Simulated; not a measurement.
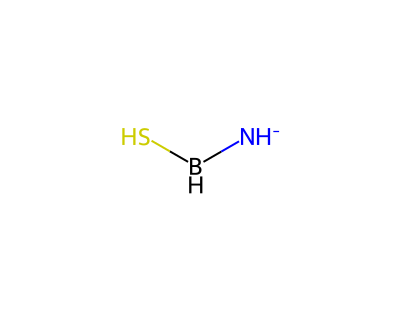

The species has charge −1 and is a spin singlet. The geometry was computed by an optimisation with PBE0-D4/def2-TZVPD. No frequency run is at hand to confirm it as a minimum. Method: RHF-CCSD(T), frozen core/def2-TZVPPD.

Computed properties:

The species is BH3NS(-) (`[NH-]BS`).
- T1 diagnostic: 0.015

Cost: the CCSD(T)/def2-TZVPPD run behind this (6 atoms in its input) took 44 s of wall time on 2 threads of Arm Neoverse N1. The host was shared with other jobs. The program was a development build.
